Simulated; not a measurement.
# Calculations on BH3OCl2

Part 1: Relaxation

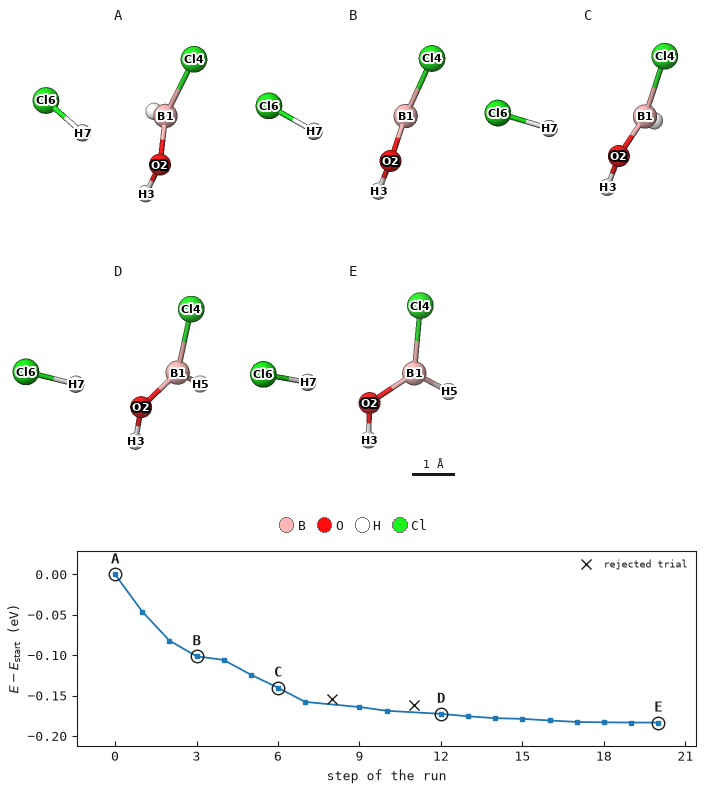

Frames of a relaxation of BH₃OCl₂, marked on the history of the run. Style: ball-and-stick. Shown at a tilt.

The run was meant to prepare an end point of a later path (reaction) calculation, from a guessed geometry; whether the relaxed structure still is that end point isn't judged here.

Method: RKS B3LYP-D4/cc-pVDZ.

Input
```yaml
crystal:
  periodic: [false, false, false]
  atoms:
    - { symbol: B, position_ang: [-0.04799, -0.246302, 0.078835] }
    - { symbol: O, position_ang: [-0.019, -0.447731, 1.444682] }
    - { symbol: H, position_ang: [-0.911727, -0.392945, 1.818455] }
    - { symbol: Cl, position_ang: [1.493817, -0.385082, -0.772705] }
    - { symbol: H, position_ang: [-1.054788, -0.040523, -0.53739] }
    - { symbol: Cl, position_ang: [0.271549, 2.677804, 0.951539] }
    - { symbol: H, position_ang: [0.651339, 1.641979, 1.706084] }
basis:
  gaussian: { orbitals: cc-pVDZ }
hamiltonian:
  xc: b3lyp
  dispersion: d4
relax:
  f_tol: 0.03
  max_steps: 50
```

Command:
```bash
dft run input.yaml --threads 1 --pin off --max-ram 2048MiB --backend cpu --events-out ev --progress --plain --runs-dir out
```

Describe the path.

Answer. After 18 accepted moves (20 points after the start) the energy has fallen by 0.183 eV. Largest force component: 0.8 eV/Å at the start, 0.0032 eV/Å at the end. The line search rejected the trial steps at points 8, 11 of the run, counted from 0. The forces were under the threshold at step 17 (counted from 0), but the run went on from there. The largest move after the best rigid fit is that of H5, 1.59 Å. Largest moves by element: H 1.59 Å, Cl 1.31 Å, O 0.88 Å, B 0.36 Å. Near-neighbour distances that change, for instance: Cl6–H7 1.337 → 1.307 Å, B1–O2 1.381 → 1.357 Å. Among the angles between lasting bonds that change: B1–O2–H3 110.7° → 113.3°. The run took 54 s on 1 thread of AMD EPYC 7R43 64-Core Processor (Zen 3), on a shared host, peak memory 0.17 GiB. From step 0 to 3: Cl6 moves most (0.43 Å), energy −0.101 eV. From step 3 to 6: H and Cl atoms move most (0.43 Å), energy −0.039 eV. From step 6 to 12: H5 moves most (0.42 Å), energy −0.032 eV. From step 12 to 20: H5 moves most (0.44 Å), energy −0.011 eV.

Limits of the set-up: the start holds two separate molecules, 2.2 Å apart at their closest, whose relative position is a soft coordinate.

Part 2: Relaxation

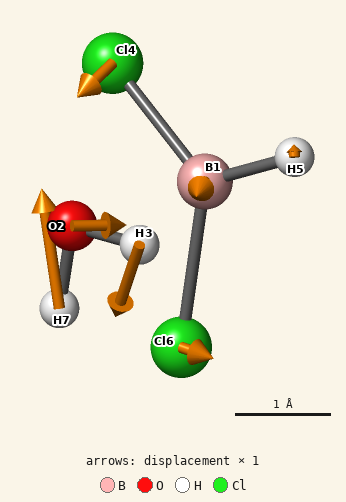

A relaxation of BH$_{3}$OCl$_{2}$. The starting structure is drawn; orange arrows show the displacements, at their true length. The two geometries are superimposed by the best rigid fit.

The picture is a ball-and-stick view, seen from a free direction.

The run was meant to prepare an end point of a later path (reaction) calculation, from a guessed geometry; whether the relaxed structure still is that end point isn't judged here.

Theory: RKS B3LYP-D4/cc-pVDZ.

The input:
```yaml
crystal:
  periodic: [false, false, false]
  atoms:
    - { symbol: B, position_ang: [0.151492, 0.51765, -0.41608] }
    - { symbol: O, position_ang: [0.031022, -0.206846, 2.078243] }
    - { symbol: H, position_ang: [-0.929826, -0.271107, 2.192182] }
    - { symbol: Cl, position_ang: [1.615501, -0.297907, -0.917434] }
    - { symbol: H, position_ang: [-0.930536, 0.046712, -0.595361] }
    - { symbol: Cl, position_ang: [0.24895, 2.263358, 0.131918] }
    - { symbol: H, position_ang: [0.196597, 0.75534, 2.216032] }
basis:
  gaussian: { orbitals: cc-pVDZ }
hamiltonian:
  xc: b3lyp
  dispersion: d4
relax:
  f_tol: 0.03
  max_steps: 50
```

Command:
```bash
dft run input.yaml --threads 1 --pin off --max-ram 2048MiB --backend cpu --events-out ev --progress --plain --runs-dir out
```

Q: Which element moves most?

A: Hydrogen: up to 1.28 Å, against 0.62 Å for oxygen.

Q: What happened in the run?

A: The largest move after the best rigid fit is that of H7, 1.28 Å. Largest moves by element: H 1.28 Å, O 0.62 Å, Cl 0.61 Å, B 0.45 Å. Near-neighbour distances that change, for instance: B1–O2 2.600 → 1.689 Å, B1–Cl4 1.749 → 1.841 Å, B1–Cl6 1.832 → 1.842 Å, O2–H3 0.970 → 0.978 Å. New bonds form, among them: B1–O2 (2.60 → 1.69 Å). Bond angles that change, for instance: Cl4–B1–H5 122.1° → 115.1°, Cl4–B1–Cl6 119.0° → 115.0°, H3–O2–H7 102.4° → 106.3°. After 17 accepted moves (21 points after the start) the energy has fallen by 39.8 kJ/mol. Largest force component: 0.77 eV/Å at the start, 0.0034 eV/Å at the end. The line search rejected the trial steps at points 4, 12, 16, 18 of the run, counted from 0. Cost: 63 s on 1 thread of AMD EPYC 7R43 64-Core Processor (Zen 3), with other jobs on the host, peak memory 0.17 GiB.

Limits of the set-up: the start holds two separate molecules, 2.6 Å apart at their closest, whose relative position is a soft coordinate.

Part 3: Path

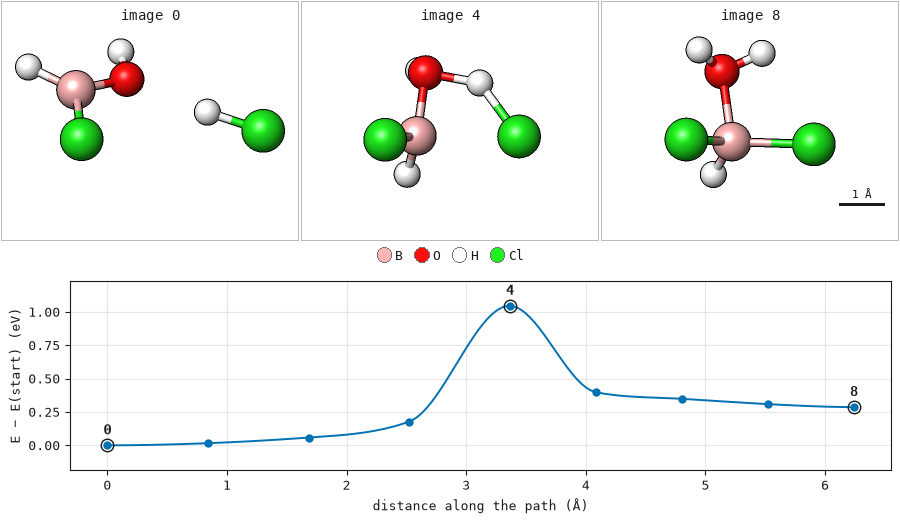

A search for the minimum-energy path of BH$_{3}$OCl$_{2}$ by the nudged elastic band. Images are numbered from 0 (start) to 8 (end). A ball-and-stick model, seen from a free direction.

Theory: RKS B3LYP-D4/cc-pVDZ. Set-up: 7 movable images; climbing image; force threshold 0.05 eV/Å; iteration limit 60; starting path through a guess of the saddle point.

Describe the mechanism and the energy profile.

Answer. The highest point, image 4, lies 1.05 eV above the start and 0.76 eV above the end; the end is at +0.29 eV relative to the start. Breaking: Cl–H (1.31 → 3.31 Å). Forming: B–Cl (4.29 → 1.84 Å), H–O (1.95 → 0.98 Å). The band converged in 15 iterations. The largest component of the band force went from 34 to 0.04 eV/Å. The climbing image converged on the top of the path. Its vibrational analysis gives one imaginary mode (1017i cm⁻¹), as a transition state must have.
